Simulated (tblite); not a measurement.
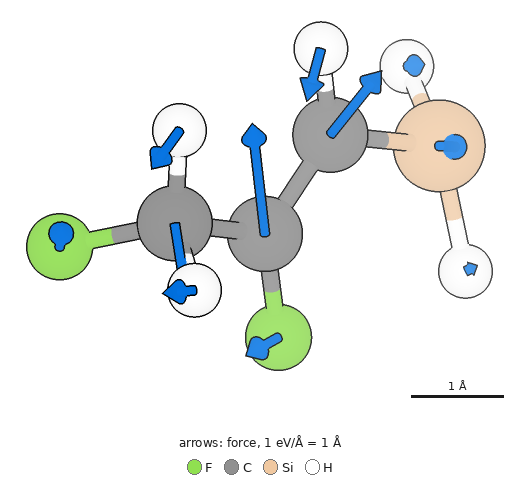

Starting geometry of C3H5F2Si (multiplicity 2) with the computed forces as blue arrows. A ball-and-stick model, seen from a free direction.

The calculation used tblite, GFN2-xTB geometry optimisation, gas phase. 

What follows when this structure is relaxed?

It isn't relaxed: the largest force vector, on a C atom, is 1.66 eV/Å. The final displacements have little in common with the starting forces (cosine between the two patterns 0.25). The energy falls by 0.470 eV in 91 geometry steps. The atom that moves furthest after the best rigid fit is an H atom (0.85 Å). By element the largest moves are H 0.85 Å, F 0.79 Å, C 0.38 Å, Si 0.35 Å. Near-neighbour distances that change, for instance: C–F 1.343 → 1.368 Å, C–C 1.330 → 1.352 Å, H–Si 1.468 → 1.448 Å, C–C 1.509 → 1.491 Å. Bond angles that change, for instance: C–C–C 117.0° → 127.5°, C–C–F 122.5° → 113.3°, C–Si–H 113.6° → 122.1°. Among other motions, groups turn about C–C by about 65°. Cost: 0.71 s on 1 thread of Intel(R) Xeon(R) Platinum 8259CL CPU @ 2.50GHz, on a shared host.
